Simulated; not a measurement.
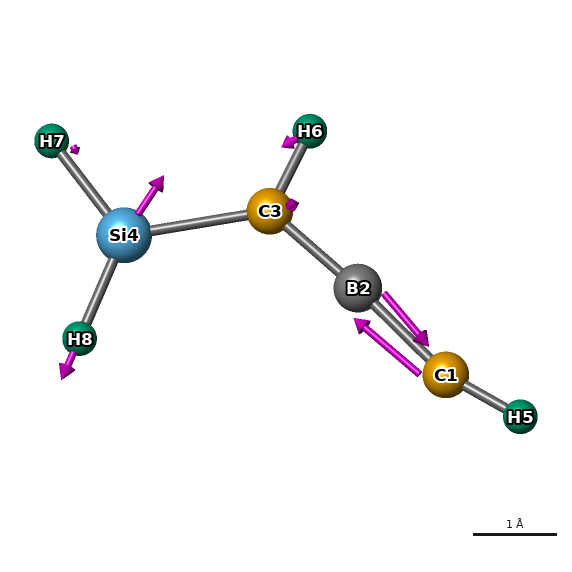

Arrows show the forces on the atoms, 0.2 Å of arrow for 1 eV/Å; forces under a tenth of the largest aren't drawn. Charge +1, singlet. Level of theory: PBE0-D4/def2-TZVPP.

**On which atom is the force largest, and how large is it?**

On C1: 5.38 eV/Å.

**Which bond do the forces act along most?**

C1–B2, now 1.546 Å: the forces pull its atoms together, so a first step downhill shortens it.

List the force components in the frame of the picture (x right, y up, z towards the viewer), in eV/Å.

| atom | Fx | Fy | Fz |
| --- | --- | --- | --- |
| C1 | −4.00 | 3.41 | −1.16 |
| B2 | 2.73 | −3.23 | 1.20 |
| C3 | 0.73 | 0.21 | −0.43 |
| Si4 | 1.58 | 2.39 | −0.41 |
| H5 | 0.38 | −0.05 | −0.06 |
| H6 | −0.95 | −0.53 | 0.29 |
| H7 | 0.27 | −0.51 | 0.16 |
| H8 | −0.74 | −1.69 | 0.40 |

Time and hardware: the PBE0-D4/def2-TZVPP run behind this (8 atoms in its input) took 3.1 s of wall time on 4 threads (processor not recorded). The program was a development build.
